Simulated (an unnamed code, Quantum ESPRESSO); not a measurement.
# LiCl(001): dielectric constant from slabs in a field, part 7 of 7

Wanted: electronic and ionic screening from finite-field slabs, the first being LiCl(001), 5 layers.

Quantum ESPRESSO 7.5; plane-wave DFT, PBEsol, GBRV ultrasoft pseudopotentials; geometry by the unnamed code with PAW datasets.

So far. Step 17 (Potential by pp.x, 9 layers): The slope in the vacuum is 0.100 eV/Å for an applied 0.10 V/Å, as it should be. Step 18 (Clamped-ion dielectric constant from the field inside …): ε = 0.1000 / 0.0333 = 3.00.

## (21) Ground state, 5 layers, with edir = 1

One more run, with a changed input.

File n5.f1.bad.in:

```
&control
  prefix = 'n5.f1.bad'
  outdir = './out'
  pseudo_dir = './pseudo'
  calculation = 'scf'
  tprnfor = .true.
  tefield = .true.
  dipfield = .true.
/
&system
  ibrav = 0
  nat = 10
  ntyp = 2
  ecutwfc = 40
  ecutrho = 200
  occupations = 'fixed'
  edir = 1
  emaxpos = 0.97
  eopreg = 0.04
  eamp = 0.00194469
/
&electrons
  conv_thr = 1e-10
  mixing_beta = 0.5
  electron_maxstep = 75
/
ATOMIC_SPECIES
  Li  6.9400  li_pbesol_v1.4.uspp.F.UPF
  Cl  35.4500  cl_pbesol_v1.4.uspp.F.UPF
CELL_PARAMETERS angstrom
  3.64159992310000 0.00000000000000 0.00000000000000
  0.00000000000000 3.64159992310000 0.00000000000000
  0.00000000000000 0.00000000000000 26.30000000000000
ATOMIC_POSITIONS crystal
  Li  0.000000000000 0.000000000000 0.309494161019
  Cl  0.500000000000 0.500000000000 0.302332766169
  Li  0.500000000000 0.500000000000 0.399846372472
  Cl  -0.000000000000 0.000000000000 0.402359854742
  Li  -0.000000000000 0.000000000000 0.499999999836
  Cl  0.500000000000 0.500000000000 0.499999998092
  Li  0.500000000000 0.500000000000 0.600153628356
  Cl  -0.000000000000 0.000000000000 0.597640145242
  Li  0.000000000000 0.000000000000 0.690505840486
  Cl  0.500000000000 0.500000000000 0.697667233587
K_POINTS automatic
  6 6 1 0 0 0
```

Started as:

```console
OMP_NUM_THREADS=1 mpirun -n 8 pw.x -nk 2 -in n5.f1.bad.in > n5.f1.bad.out
```

Output:

```text
[banner, memory and clock lines left out]
Program PWSCF v.7.5 starts
[citation notice left out]

[...]
bravais-lattice index     =            0
     lattice parameter (alat)  =       6.8816  a.u.
     unit-cell volume          =    2353.6225 (a.u.)^3
     number of atoms/cell      =           10
     number of atomic types    =            2
     number of electrons       =        50.00
     number of Kohn-Sham states=           25
     kinetic-energy cutoff     =      40.0000  Ry
     charge density cutoff     =     200.0000  Ry
     scf convergence threshold =      1.0E-10
     mixing beta               =       0.5000
     number of iterations used =            8  plain     mixing
     Exchange-correlation= SLA  PW   PSX  PSC
                           (   1   4  10   8   0   0   0)

[...]
PseudoPot. # 1 for Li read from file:
     ./pseudo/li_pbesol_v1.4.uspp.F.UPF
     Pseudo is Ultrasoft, Zval =  3.0
     Generated by new atomic code, or converted to UPF format
     Using radial grid of  751 points,  5 beta functions with:
                l(1) =   0
                l(2) =   0
                l(3) =   0
                l(4) =   1
                l(5) =   1
     Q(r) pseudized with 10 coefficients,  rinner =    1.150   1.150   1.150

     PseudoPot. # 2 for Cl read from file:
     ./pseudo/cl_pbesol_v1.4.uspp.F.UPF
     Pseudo is Ultrasoft + core correction, Zval =  7.0
     Generated by new atomic code, or converted to UPF format
     Using radial grid of  909 points,  6 beta functions with:
                l(1) =   0
                l(2) =   0
                l(3) =   1
                l(4) =   1
                l(5) =   2
                l(6) =   2
     Q(r) pseudized with  8 coefficients,  rinner =    1.300   1.300   1.300
                                                       1.300   1.300

     atomic species   valence    mass     pseudopotential
     Li                3.00     6.94000     Li( 1.00)
     Cl                7.00    35.45000     Cl( 1.00)

     No symmetry found

[...]
number of k points=    20
[...]
Dense  grid:   112371 G-vectors     FFT dimensions: (  32,  32, 225)

     Smooth grid:    80329 G-vectors     FFT dimensions: (  27,  27, 216)

     Initial potential from superposition of free atoms

     starting charge      47.7459, renormalised to      50.0000

     negative rho (up, down):  8.212E-02 0.000E+00

     Adding external electric field

     Computed dipole along edir(1) :
        Dipole              -35.0236 Ry au,        -89.0210 Debye
        Dipole field         -0.1870 Ry au,

        E field amplitude [Ha a.u.]:  1.9447E-03
        Potential amp.        2.4964 Ry
        Total length          6.6064 bohr

     Starting wfcs are   45 randomized atomic wfcs

     Self-consistent Calculation

     iteration #  1     ecut=    40.00 Ry     beta= 0.50
     Davidson diagonalization with overlap
     ethr =  1.00E-02,  avg # of iterations =  3.4

     negative rho (up, down):  7.333E-02 0.000E+00

     Adding external electric field

     Computed dipole along edir(1) :
        Dipole              -18.3092 Ry au,        -46.5373 Debye
        Dipole field         -0.0978 Ry au,

        E field amplitude [Ha a.u.]:  1.9447E-03
        Potential amp.        1.3173 Ry
        Total length          6.6064 bohr

     total energy              =    -231.96771378 Ry
     estimated scf accuracy    <      11.34227332 Ry

     iteration #  2     ecut=    40.00 Ry     beta= 0.50
[...]
negative rho (up, down):  7.439E-02 0.000E+00

[...]
Dipole              -20.1726 Ry au,        -51.2737 Debye
[...]
E field amplitude [Ha a.u.]:  1.9447E-03
[...]
total energy              =    -235.20639702 Ry
     estimated scf accuracy    <       0.50060865 Ry

     iteration #  3     ecut=    40.00 Ry     beta= 0.50
[...]
negative rho (up, down):  7.667E-02 0.000E+00

[...]
Dipole              -21.8102 Ry au,        -55.4361 Debye
[...]
E field amplitude [Ha a.u.]:  1.9447E-03
[...]
total energy              =    -235.19408913 Ry
     estimated scf accuracy    <       0.12417724 Ry

     iteration #  4     ecut=    40.00 Ry     beta= 0.50
[...]
negative rho (up, down):  7.513E-02 0.000E+00

[...]
Dipole              -20.6704 Ry au,        -52.5390 Debye
[...]
E field amplitude [Ha a.u.]:  1.9447E-03
[...]
total energy              =    -235.23149583 Ry
     estimated scf accuracy    <       0.18303437 Ry

     iteration #  5     ecut=    40.00 Ry     beta= 0.50
[...]
negative rho (up, down):  7.424E-02 0.000E+00

[...]
Dipole              -20.2778 Ry au,        -51.5409 Debye
[...]
E field amplitude [Ha a.u.]:  1.9447E-03
[...]
total energy              =    -235.24935113 Ry
     estimated scf accuracy    <       0.01096842 Ry

     iteration #  6     ecut=    40.00 Ry     beta= 0.50
[...]
negative rho (up, down):  7.460E-02 0.000E+00

[...]
Dipole              -20.4557 Ry au,        -51.9932 Debye
[...]
E field amplitude [Ha a.u.]:  1.9447E-03
[...]
total energy              =    -235.25880452 Ry
     estimated scf accuracy    <       0.00814873 Ry

[...]
iteration # 13     ecut=    40.00 Ry     beta= 0.50
[...]
negative rho (up, down):  7.467E-02 0.000E+00

[...]
Dipole              -20.5373 Ry au,        -52.2006 Debye
[...]
E field amplitude [Ha a.u.]:  1.9447E-03
[...]
total energy              =    -235.25910897 Ry
     estimated scf accuracy    <       0.00000020 Ry

     iteration # 14     ecut=    40.00 Ry     beta= 0.50
[...]
negative rho (up, down):  7.467E-02 0.000E+00

[...]
Dipole              -20.5375 Ry au,        -52.2011 Debye
[...]
E field amplitude [Ha a.u.]:  1.9447E-03
[...]
total energy              =    -235.25910904 Ry
     estimated scf accuracy    <          4.6E-09 Ry

     iteration # 15     ecut=    40.00 Ry     beta= 0.50
[...]
negative rho (up, down):  7.466E-02 0.000E+00

[...]
Dipole              -20.5377 Ry au,        -52.2016 Debye
[...]
E field amplitude [Ha a.u.]:  1.9447E-03
[...]
total energy              =    -235.25910905 Ry
     estimated scf accuracy    <          3.4E-09 Ry

     iteration # 16     ecut=    40.00 Ry     beta= 0.50
[...]
negative rho (up, down):  7.466E-02 0.000E+00

[...]
Dipole              -20.5376 Ry au,        -52.2014 Debye
[...]
E field amplitude [Ha a.u.]:  1.9447E-03
[...]
End of self-consistent calculation

          k = 0.0000 0.0000 0.0000 (  9997 PWs)   bands (ev):

   -46.8775 -46.8775 -46.8670 -45.8919 -45.8919 -17.3348 -17.2644 -16.3580
   -16.2089 -16.1788  -6.7326  -6.3136  -5.1073  -4.9949  -4.7707  -4.4704
    -4.2093  -4.1877  -3.9411  -3.7864  -3.7555  -3.7177  -3.7174  -2.9974
    -2.8883

          k = 0.0000 0.1667 0.0000 ( 10016 PWs)   bands (ev):

   -46.8773 -46.8773 -46.8667 -45.8916 -45.8916 -17.2637 -17.2069 -16.3207
   -16.1720 -16.1531  -6.6000  -6.3122  -5.7030  -5.5971  -4.5610  -4.4885
    -4.3887  -4.3196  -4.0889  -3.9970  -3.9362  -3.7456  -3.6708  -2.9416
    -2.8536

[...]
highest occupied level (ev):    -2.7715

!    total energy              =    -235.25910905 Ry
     estimated scf accuracy    <          6.3E-11 Ry

     The total energy is the sum of the following terms:
     one-electron contribution =   -1522.78775520 Ry
     hartree contribution      =     765.18560758 Ry
     xc contribution           =     -63.59754163 Ry
     ewald contribution        =     583.60867739 Ry
     electric field correction =       2.33190280 Ry

     convergence has been achieved in  16 iterations

     negative rho (up, down):  7.466E-02 0.000E+00

     Forces acting on atoms (cartesian axes, Ry/au):

     atom    1 type  1   force =     1.72035355    0.00000018   -0.00499456
     atom    2 type  2   force =    -1.79234951    0.00000003   -0.01671897
     atom    3 type  1   force =    -1.66193724   -0.00000020    0.00067520
     atom    4 type  2   force =     1.75906080   -0.00000009    0.00169408
     atom    5 type  1   force =     1.73062487    0.00000009   -0.00000006
     atom    6 type  2   force =    -1.78087948    0.00000008   -0.00000001
     atom    7 type  1   force =    -1.66193716   -0.00000007   -0.00067487
     atom    8 type  2   force =     1.75906056    0.00000009   -0.00169400
     atom    9 type  1   force =     1.72035329   -0.00000002    0.00499422
     atom   10 type  2   force =    -1.79234968   -0.00000009    0.01671897

     Total force =     5.497648     Total SCF correction =     0.000028

[...]
```

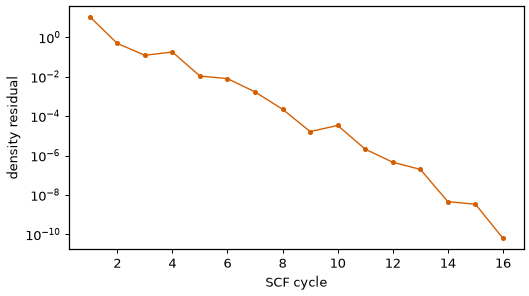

Residual by cycle in this run.

The SCF loop closed, but a setting was changed on purpose, so the numbers serve as a test and not as the result.

The fault put into the input: the field along an axis without vacuum (system.edir = 1).

The sawtooth now points along the plane and cuts through the slab, so dipole and levels describe no physical state.

## (22) Worked from the printed numbers

A slab of thickness t takes t(1 − 1/ε) off the field's path. Four layers: (15.747 − 8.869) / 10.307 = 0.6673, so ε = 1/(1 − 0.6673) = 3.01.

## (23) Results

```yaml
clamped_ion_dielectric_constant_5_layers: 3.00
clamped_ion_dielectric_constant_9_layers: 3.00
relaxed_ion_value_5_layers_two_rough_readings_polarisability_inner_slope: 8.1, 5.8
sheet_polarisability_5_layers: 8.87 Å
sheet_polarisability_9_layers: 15.7 Å
```

**Reading.** The electronic dielectric constant inside comes to 3.00; with the ions free five layers give only rough readings (PBEsol, GBRV ultrasoft). Four more layers add 10.31 Å and 6.88 Å of sheet polarisability; 1 − 1/ε = 0.667 then gives ε = 3.01 for the interior, free of the surfaces. With the ions free 4πα/A grows from 8.87 to 11.65 Å. At the thickness that the clamped run implies, 13.30 Å, this is ε = 8.1, with the answer of the surface ions in it; the slope of the inner potential gives 5.8, but that slope is small and hangs on the window of the fit. The cubic lattice constant was set to 5.15 Å, near the PBE value. These functionals tend to put the electronic constant too high, and five layers have little bulk-like interior. Neither relaxed-ion reading is the bulk's static constant.

[Logs are printed without paths, hosts, clocks, repeated set-up lines and the standing remarks that a program may print on its own settings, such as how far it seeks lower states.]

[Hosts, paths, dates, database ids (printed as entryN), source tags and the programs' standing remarks are cut or masked in the printed files.]

[Maps of the electrostatic potential energy from the unnamed code leave out the sawtooth potential of an applied field or a dipole correction, so their vacuum need not be flat; planar profiles and work functions include it.]
